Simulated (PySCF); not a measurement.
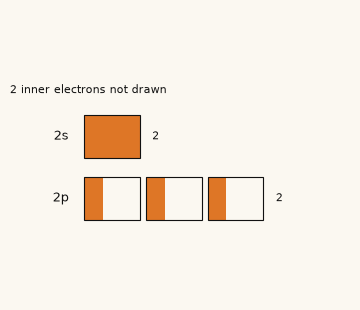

The outer shells of the nominal configuration: a box for each of the 2l + 1 orbitals, shaded by the share of the shell that is filled, with the electron count at the right.

**Atomic calculation for B⁻**

System: B⁻, configuration 1s2 2s2 2p2, multiplicity 3.
Method: unrestricted HSE06, aug-cc-pwCVTZ, non-relativistic, point nucleus (PySCF).

### The input
```python
from pyscf import gto, scf, dft, mp, cc
import basis_set_exchange as bse
mol = gto.M(atom="B 0 0 0", charge=-1, spin=2, symmetry="D2h",
            basis=gto.basis.parse(bse.get_basis("aug-cc-pwCVTZ", elements=["B"], fmt="nwchem")))
mf = dft.UKS(mol, xc="HSE06")
mf.irrep_nelec = {'Ag': (2, 2), 'B1u': (1, 0), 'B2u': (1, 0)}
mf.kernel()
```

The script is an equivalent of what the driver set up; the driver started from orbitals of its own, so the log can be shorter than this script's would be, and it computed the properties (radii, ⟨L²⟩, response) afterwards. It held the occupations shell by shell, which the script's counts by irreducible representation don't always enforce.

### Output (extracts)
```
damping factor = 0
level_shift factor = 0
DIIS = <class 'pyscf.scf.diis.CDIIS'>
diis_start_cycle = 1
diis_space = 10
diis_damp = 0
SCF conv_tol = 1e-09
SCF conv_tol_grad = None
number electrons alpha = 4  beta = 2
XC functionals = HSE06
    J. Heyd, G. E. Scuseria, and M. Ernzerhof.,  J. Chem. Phys. 118, 8207 (2003)
    J. Heyd, G. E. Scuseria, and M. Ernzerhof.,  J. Chem. Phys. 124, 219906 (2006)
    A. V. Krukau, O. A. Vydrov, A. F. Izmaylov, and G. E. Scuseria.,  J. Chem. Phys. 125, 224106 (2006)
cycle= 1 E= -24.6394250702266  delta_E= -0.00384  |g|= 0.00799  |ddm|= 0.215
cycle= 2 E= -24.6394705405311  delta_E= -4.55e-05  |g|= 0.00136  |ddm|= 0.0225
cycle= 3 E= -24.6394723775865  delta_E= -1.84e-06  |g|= 0.000429  |ddm|= 0.00341
cycle= 4 E= -24.6394722956131  delta_E= 8.2e-08  |g|= 0.000521  |ddm|= 0.00368
cycle= 5 E= -24.6394726885117  delta_E= -3.93e-07  |g|= 3.12e-05  |ddm|= 0.00188
cycle= 6 E= -24.6394726899269  delta_E= -1.42e-09  |g|= 3.53e-06  |ddm|= 0.00012
cycle= 7 E= -24.6394726899468  delta_E= -1.99e-11  |g|= 2.01e-07  |ddm|= 2.14e-05
converged SCF energy = -24.6394726899468  <S^2> = 2.0035753  2S+1 = 3.0023826
```

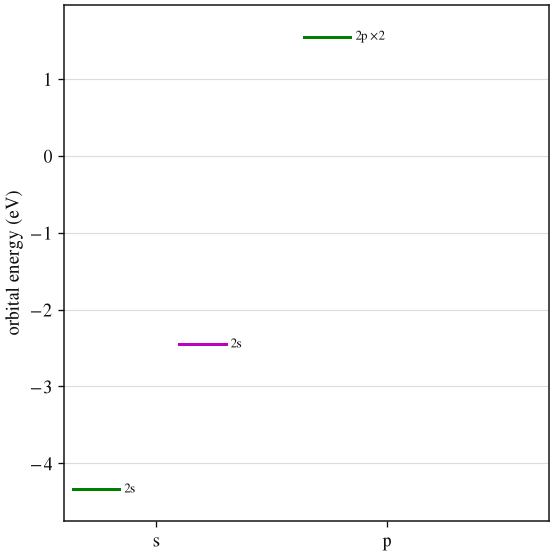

Orbital energies of the mean field, from the top down to −4.34 eV, by angular momentum, α spin at the left of each column and β at the right; ×n counts the orbitals under one label. The highest filled orbital is 2p α at 1.55 eV, the lowest empty one p α at 2.72 eV. A filled level above zero isn't a property of the atom (see the remarks).

### Summary

- outcome: converged; a filled orbital lies above zero
- total energy: −24.639473 hartree
- kinetic energy: 24.536103 hartree
- ⟨S²⟩: 2.004
- ⟨L²⟩: 2.01
- SCF iterations: 7
- hardware: 1 CPU thread, shared host
- CPU time: 0.76 s (integrals apart)

### Remarks

The highest filled orbital (2p, 1.55 eV) lies above zero. That is common for anions, where the functional's self-interaction leaves the outer electrons unbound; only the finite basis holds them, so such levels depend on it.
